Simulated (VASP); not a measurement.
# Single-point calculation of Si (part 1 of 2)

- system: Si (disordered cell, 24 atoms in the cell)
- method: Kohn-Sham DFT of a periodic cell, PBE, VASP PAW PBE potentials, recommended, no spin polarisation (VASP 6.6.1)

It belongs to a series of runs on one base structure; here: Langevin dynamics at 1000 K from the last frame before.

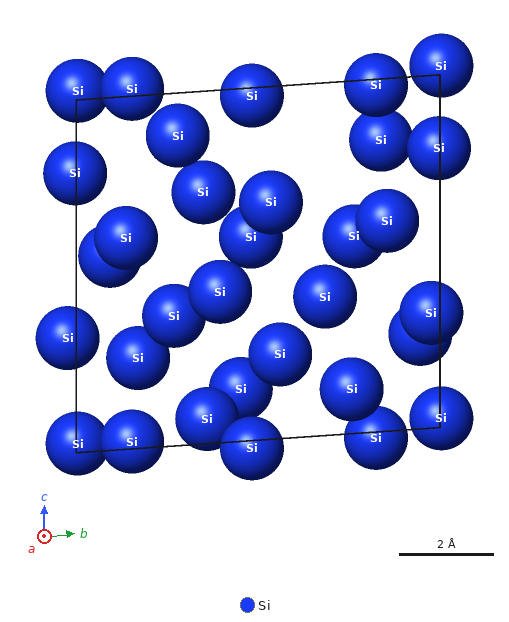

The input geometry (spheres-only view of the cell of the calculation, along the a axis).

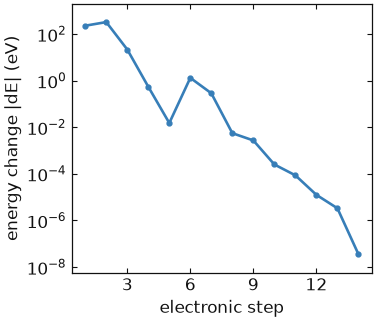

Convergence of the self-consistent field: energy change |dE| against the electronic step. It takes 14 electronic steps. The density is held fixed in the first few steps, and dE rises again when its update begins.

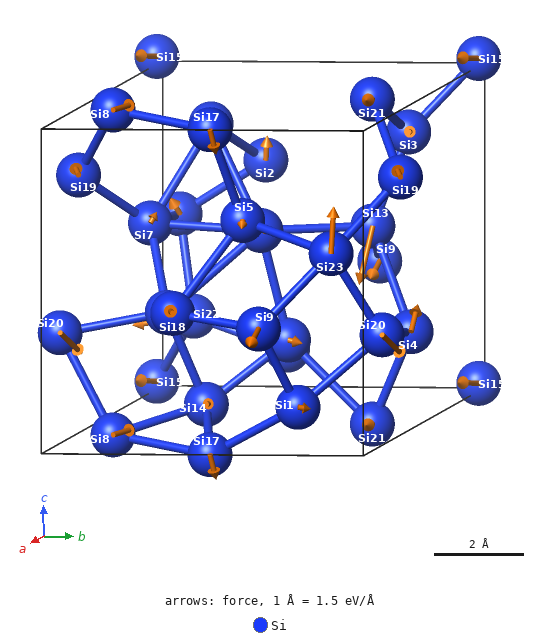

Forces on the atoms as orange arrows (ball-and-stick view of the cell of the calculation, seen slightly off an axis; atoms are numbered from 1 in the order of the input). The largest act on Si22 (2.12 eV/Å); Si13 (2.08 eV/Å); Si20 (1.92 eV/Å); Si23 (1.62 eV/Å), among others. 

These pictures come from the run below.

INCAR
```
SYSTEM = Si
  PREC = Accurate
  ENCUT = 520
  EDIFF = 1E-6
  ISMEAR = -1
  SIGMA = 0.0862
  LREAL = Auto
  LASPH = .True.
  NELM = 100
  ALGO = Normal
  ISIF = 2
  LWAVE = .False.
  LCHARG = .True.
  GGA = PE
  LELF = .True.
  LVHAR = .True.
  ISYM = 0
  NBANDS = 66
```

KPOINTS
```
Automatic mesh
0
Gamma
  1 1 1
  0.25 0.25 0.25
```

POSCAR
```
Si
1.0
    7.7190500000     -0.0443600000      0.0013740000
   -0.0443600000      7.7822710000      0.2647900000
    0.0013740000      0.2647900000      7.5276290000
Si
24
Direct
    0.8940592888      0.7573139146      0.1259766403
    0.0778263551      0.3499053325      0.7134455794
    0.1959075523      0.8381785717      0.8278094628
    0.4627530031      0.9461888032      0.2695533805
    0.7612733067      0.5354446396      0.6714747266
    0.1724534237      0.4525012125      0.1487290690
    0.4644242656      0.1370968905      0.5993379848
    0.8172403302      0.1537600108      1.0209777871
    0.0263232402      0.6843903596      0.3938496582
    0.4647932163      0.4801832644      0.5784959178
    0.4515764388      0.5609601936      0.2387804824
    0.6771394577      0.2691299306      0.3691938984
    0.2972738551      0.7649662025      0.5590610463
    0.5958325252      0.3601988906      0.0701376571
    0.0578988173      0.0038919881      0.0260428466
    0.1043940624      0.0934431585      0.5517842004
    0.8919578708      0.4831480503      0.9781985374
   -0.0319712291      0.3958912507      0.4281308077
    0.6860738130     -0.0027552632      0.7923654182
    0.7825332095     -0.0236198057      0.3269681712
    0.4586086345      0.8242642436      0.9835385010
    0.1960566995      0.1703312537      0.2564979764
    0.8801967244      0.8550352902      0.5966810818
    0.3414509582      0.2791353783      0.8794954679
```

Run as:
```bash
cat potpaw_PBE.64/Si/POTCAR > POTCAR
mpirun -np 1 vasp_std > vasp.out
```

OSZICAR
```
N       E                     dE             d eps       ncg     rms          rms(c)
DAV:   1     0.227215712410E+03    0.22722E+03   -0.37000E+04   132   0.121E+03
DAV:   2    -0.976521987122E+02   -0.32487E+03   -0.30682E+03   158   0.171E+02
DAV:   3    -0.119288333105E+03   -0.21636E+02   -0.20615E+02   168   0.380E+01
DAV:   4    -0.119834511895E+03   -0.54618E+00   -0.54033E+00   160   0.695E+00
DAV:   5    -0.119849640573E+03   -0.15129E-01   -0.15097E-01   160   0.117E+00    0.141E+01
DAV:   6    -0.118535231537E+03    0.13144E+01   -0.17823E+00   160   0.424E+00    0.815E+00
DAV:   7    -0.118249041245E+03    0.28619E+00   -0.14855E+00   160   0.317E+00    0.221E+00
DAV:   8    -0.118243489421E+03    0.55518E-02   -0.15120E-01   160   0.116E+00    0.818E-01
DAV:   9    -0.118240784662E+03    0.27048E-02   -0.13644E-02   160   0.357E-01    0.418E-01
DAV:  10    -0.118240533038E+03    0.25162E-03   -0.35571E-03   160   0.170E-01    0.149E-01
DAV:  11    -0.118240619132E+03   -0.86094E-04   -0.37852E-04   168   0.622E-02    0.563E-02
DAV:  12    -0.118240631654E+03   -0.12521E-04   -0.35342E-05   152   0.197E-02    0.219E-02
DAV:  13    -0.118240634977E+03   -0.33232E-05   -0.10975E-05   160   0.100E-02    0.566E-03
DAV:  14    -0.118240635012E+03   -0.35589E-07   -0.10721E-06    96   0.337E-03
   1 F= -.11824064E+03 E0= -.11813404E+03  d E =-.213190E+00
```

Parts of OUTCAR
```
SYSTEM = Si
   PREC = Accurate
   ENCUT = 520
   EDIFF = 1E-6
   ISMEAR = -1
   LREAL = Auto
   LASPH = .True.
   NELM = 100
   ISIF = 2
   GGA = PE
   ISYM = 0

 ion  position               nearest neighbor table
   1  0.894  0.757  0.126-   9 2.30  15 2.37  17 2.47  20 2.52
   2  0.078  0.350  0.713-  18 2.32  16 2.42  24 2.44  17 2.73   5 2.86
   3  0.196  0.838  0.828-  13 2.28  15 2.31  21 2.34  16 2.87  23 2.99
   4  0.463  0.946  0.270-  21 2.41  20 2.52  22 2.71  13 2.81   7 2.98  11 3.02  12 3.13
   5  0.761  0.535  0.671-  10 2.44  17 2.53  23 2.67  18 2.72   2 2.86   9 3.08
   6  0.172  0.453  0.149-  22 2.30  11 2.42  17 2.52  18 2.64  24 2.84   9 2.91
   7  0.464  0.137  0.599-  19 2.46  12 2.54  24 2.63  10 2.67  16 2.82   4 2.98
   8  0.817  0.154  0.021-  15 2.20  19 2.40  14 2.41  20 2.62  17 2.62  12 3.03
   9  0.026  0.684  0.394-  18 2.28   1 2.30  23 2.38  13 2.53   6 2.91  20 2.98   5 3.08
  10  0.465  0.480  0.578-   5 2.44  13 2.58  11 2.59   7 2.67  24 2.82  12 2.88
  11  0.452  0.561  0.239-  14 2.37   6 2.42  10 2.59  21 2.71  12 2.99   4 3.02
  12  0.677  0.269  0.369-  14 2.40  20 2.47  18 2.49   7 2.54  10 2.88  11 2.99   8 3.03   4 3.13

  13  0.297  0.765  0.559-   3 2.28   9 2.53  10 2.58   4 2.81  16 2.97
  14  0.596  0.360  0.070-  11 2.37  12 2.40   8 2.41  24 2.53  17 2.55
  15  0.058  0.004  0.026-   8 2.20   3 2.31   1 2.37  22 2.47  20 3.10
  16  0.104  0.093  0.552-  22 2.37   2 2.42  23 2.53  18 2.70   7 2.82   3 2.87  13 2.97
  17  0.892  0.483  0.978-   1 2.47   6 2.52   5 2.53  14 2.55   8 2.62   2 2.73
  18  0.968  0.396  0.428-   9 2.28   2 2.32  12 2.49   6 2.64  16 2.70   5 2.72  22 2.87
  19  0.686  0.997  0.792-   8 2.40  23 2.43   7 2.46  21 2.58
  20  0.783  0.976  0.327-  23 2.31  12 2.47   1 2.52   4 2.52   8 2.62   9 2.98  15 3.10
  21  0.459  0.824  0.984-   3 2.34   4 2.41  19 2.58  11 2.71
  22  0.196  0.170  0.256-   6 2.30  16 2.37  15 2.47   4 2.71  18 2.87  24 3.11
  23  0.880  0.855  0.597-  20 2.31   9 2.38  19 2.43  16 2.53   5 2.67   3 2.99
  24  0.341  0.279  0.879-   2 2.44  14 2.53   7 2.63  10 2.82   6 2.84  22 3.11

IMPORTANT INFORMATION: All symmetrisations will be switched off!
NOSYMM: (Re-)initialisation of all symmetry stuff for point group C_1.

----------------------------------------------------------------------------------------

                                     Primitive cell

  volume of cell :     451.6417

  direct lattice vectors                    reciprocal lattice vectors
     7.719050000 -0.044360000  0.001374000     0.129553883  0.000740165 -0.000049683
    -0.044360000  7.782271000  0.264790000     0.000740165  0.128655400 -0.004525685
     0.001374000  0.264790000  7.527629000    -0.000049683 -0.004525685  0.133003157

  length of vectors
     7.719177586  7.786900762  7.532284779     0.129556007  0.128737103  0.133080142

  position of ions in fractional coordinates (direct lattice)
     0.894059289  0.757313915  0.125976640
     0.077826355  0.349905333  0.713445579
     0.195907552  0.838178572  0.827809463
     0.462753003  0.946188803  0.269553380
     0.761273307  0.535444640  0.671474727
     0.172453424  0.452501213  0.148729069
     0.464424266  0.137096890  0.599337985
     0.817240330  0.153760011  0.020977787
     0.026323240  0.684390360  0.393849658
     0.464793216  0.480183264  0.578495918
     0.451576439  0.560960194  0.238780482
     0.677139458  0.269129931  0.369193898
     0.297273855  0.764966202  0.559061046
     0.595832525  0.360198891  0.070137657
     0.057898817  0.003891988  0.026042847
     0.104394062  0.093443159  0.551784200
     0.891957871  0.483148050  0.978198537
     0.968028771  0.395891251  0.428130808
     0.686073813  0.997244737  0.792365418
     0.782533210  0.976380194  0.326968171
     0.458608635  0.824264244  0.983538501
     0.196056699  0.170331254  0.256497976
     0.880196724  0.855035290  0.596681082
     0.341450958  0.279135378  0.879495468

  ion indices of the primitive-cell ions
   primitive index   ion index
                 1           1
                 2           2
                 3           3
                 4           4
                 5           5
                 6           6
                 7           7
                 8           8
                 9           9
                10          10
                11          11
                12          12
                13          13
                14          14
                15          15
                16          16
                17          17
                18          18
                19          19
                20          20
                21          21
                22          22
                23          23
                24          24

----------------------------------------------------------------------------------------

 KPOINTS: Automatic mesh

Automatic generation of k-mesh.
 Grid dimensions read from file:
 generate k-points for:    1    1    1

 Generating k-lattice:

  Cartesian coordinates                     Fractional coordinates (reciprocal lattice)
     0.129553883  0.000740165 -0.000049683     1.000000000 -0.000000000  0.000000000
     0.000740165  0.128655400 -0.004525685     0.000000000  1.000000000  0.000000000
    -0.000049683 -0.004525685  0.133003157    -0.000000000 -0.000000000  1.000000000

  Length of vectors
     0.129556007  0.128737103  0.133080142

  Shift w.r.t. Gamma in fractional coordinates (k-lattice)
     0.250000000  0.250000000  0.250000000

 Subroutine IBZKPT returns following result:
 ===========================================

 Found      1 irreducible k-points:

 Following reciprocal coordinates:
            Coordinates               Weight
  0.250000  0.250000  0.250000      2.000000
```

Timing: the PBE single point behind this (24 atoms in its input) needed 80 s of wall time on one MPI rank of Intel Xeon Platinum 8488C (Sapphire Rapids). The host was shared with other jobs, which can slow a run.
